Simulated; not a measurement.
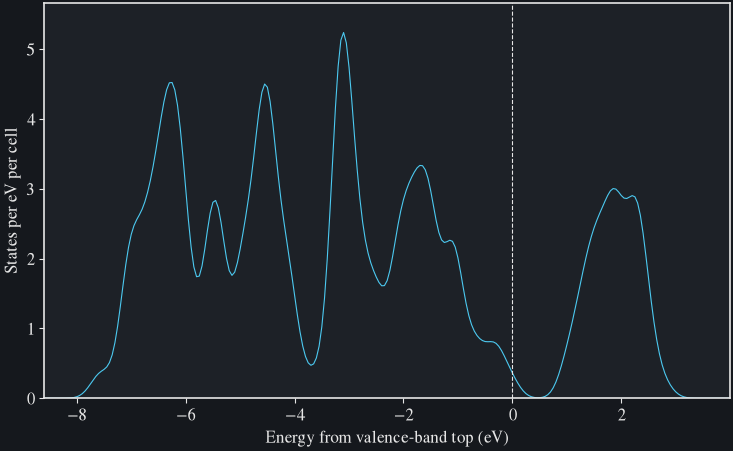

Density of states. Energies are counted from the top of the valence band. The curve is built from the levels of the k mesh with Gaussians 0.4 eV wide, which also blur the band edges.

The material is PtS$_{2}$, space group P-3m1 (No. 164), 3 atoms in the cell, 1T (CdI2) bulk type.

DFT, r2SCAN, plane waves, PAW, no spin polarisation, 6×6×4 k mesh.

### Metal or insulator, going by the density of states?

There is a gap; over the k points computed it is 0.99 eV (indirect; the smallest direct gap is 1.60 eV).

### How wide is the upper valence band?

The upper group of valence states starts about 7.7 eV under the valence-band top, with a gap beneath it; it holds about 18 electrons a cell.

Spin-orbit coupling is left out, which matters for Pt.

Cost: the r2SCAN single point behind this (3 atoms in its input) took 1.4 s of wall time on 4 threads of Arm Neoverse V1, with a peak memory of 0.45 GiB. The host was shared with other jobs. The program was a development build.
